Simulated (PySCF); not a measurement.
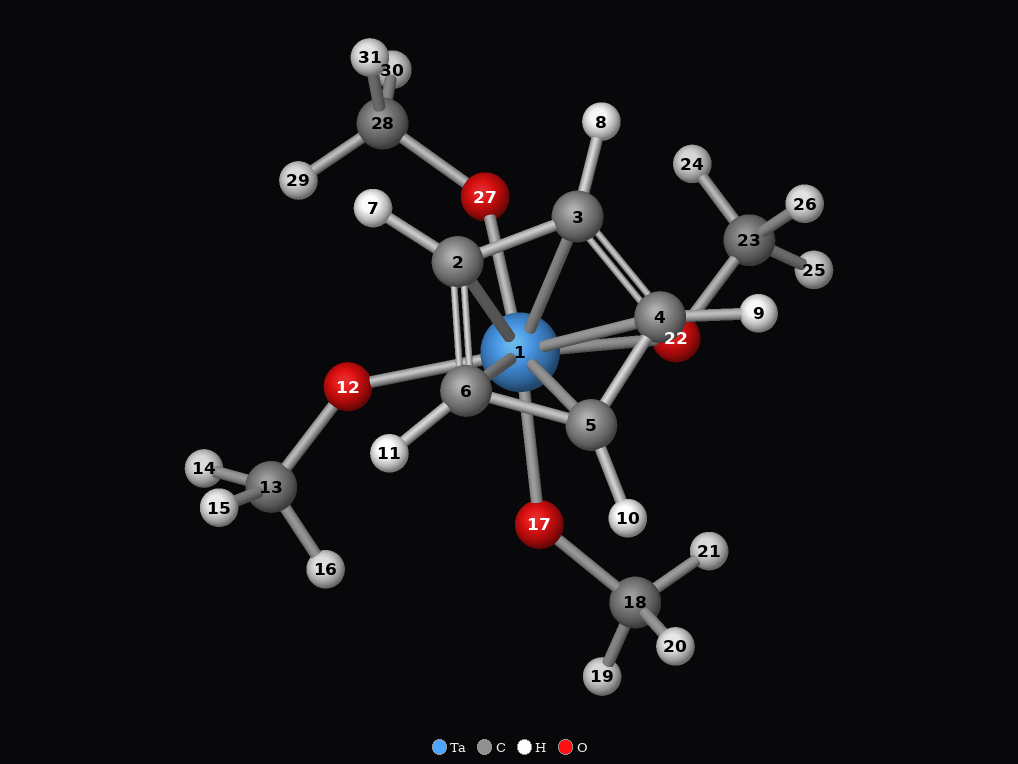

Atoms carry their numbers in the input. The species is neutral and a spin singlet. The computed structure is the end point of a PBE0-D3(BJ)/def2-SVP optimisation. No frequency run is at hand to confirm it as a minimum.

Estimate the angles Ta1–C2–C6, Ta1–C4–C3, Ta1–O12–C13, C3–Ta1–O27, C3–C2–H7, C4–Ta1–O17, C4–C3–H8, C6–Ta1–O12, C6–C5–H10, O12–Ta1–O17, O12–C13–H14, O27–C28–H31.

| angle | degrees |
| --- | --- |
| Ta1–C2–C6 | 73.1 |
| Ta1–C4–C3 | 73.3 |
| Ta1–O12–C13 | 139.2 |
| C3–Ta1–O27 | 83.1 |
| C3–C2–H7 | 126.1 |
| C4–Ta1–O17 | 105.7 |
| C4–C3–H8 | 125.9 |
| C6–Ta1–O12 | 84.6 |
| C6–C5–H10 | 126.0 |
| O12–Ta1–O17 | 82.8 |
| O12–C13–H14 | 110.7 |
| O27–C28–H31 | 111.3 |

Cost: the PBE0-D3(BJ)/def2-SVP geometry optimisation behind this (31 atoms in its input) took 8.8 min (wall time) on 2 threads of Intel Xeon 6975P-C, with a peak memory of 2.7 GiB. The host was shared, so the time is rough.
